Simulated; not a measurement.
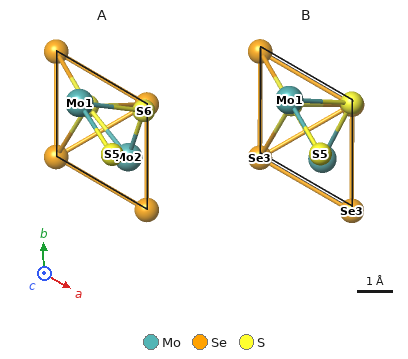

Two geometries of solid Mo$_{2}$SeS$_{3}$ (built on the K2NaCl3-164 type type), drawn at one scale. One is the start of a relaxation, the other its converged end. The picture is a ball-and-stick view of the cell of the calculation, seen along the c axis.

The calculation used DFT, PBEsol, plane waves, PAW. (plane-wave cutoff 420 eV; k-point mesh 6 × 6 × 2; occupations fermi dirac; smearing width 0.05 eV; no spin polarisation; cell and atoms relaxed; force threshold 0.01 eV/Å; at most 120 steps)

> Which geometry has the lower energy?

Structure B is the relaxed one. Case: shaken. The largest move relative to the cell is that of a Mo atom, 0.34 Å in a general direction near [−3 −2 0]. Largest moves by element: Mo 0.34 Å, S 0.20 Å, Se 0.11 Å. The drawn cell changes as follows: a 3.001 → 3.037 Å (+1.2 %), b 3.014 → 3.037 Å (+0.7 %), c 12.033 → 12.463 Å (+3.6 %), α 90.1° → 89.1°, β 90.3° → 90.9°, γ 120.3° → 119.9°; the volume changes by +5.9 %. Among the contacts that change: Mo–S 2.127 → 2.606 Å, S–Se 3.102 → 3.303 Å, Mo–S 2.525 → 2.342 Å, Mo–S 2.325 → 2.495 Å. Bond angles that change, for instance: S–Mo–S 88.9° → 103.9°, Mo–S–Mo 92.6° → 107.0°, Mo–S–Mo 167.1° → 180.0°. The space group (tolerance 0.01 Å) goes from P1 (No. 1) to C2/m (No. 12). After 11 accepted moves (14 points after the start) the energy has fallen by 225 meV per atom. Largest force component: 3.7 eV/Å at the start, 0.0034 eV/Å at the end. Pressure: 14.38 GPa at the start and 0.01 GPa at the end. The line search rejected the trial steps at points 6, 10 of the run. The SCF was repeated once at an unchanged geometry on a basis and grid sized afresh for the cell, which shifted the energy by 0.1 meV per atom at most. Cost: 62 s on 2 threads of Intel(R) Xeon(R) Platinum 8488C (Sapphire Rapids) (shared host), peak memory 0.49 GiB.
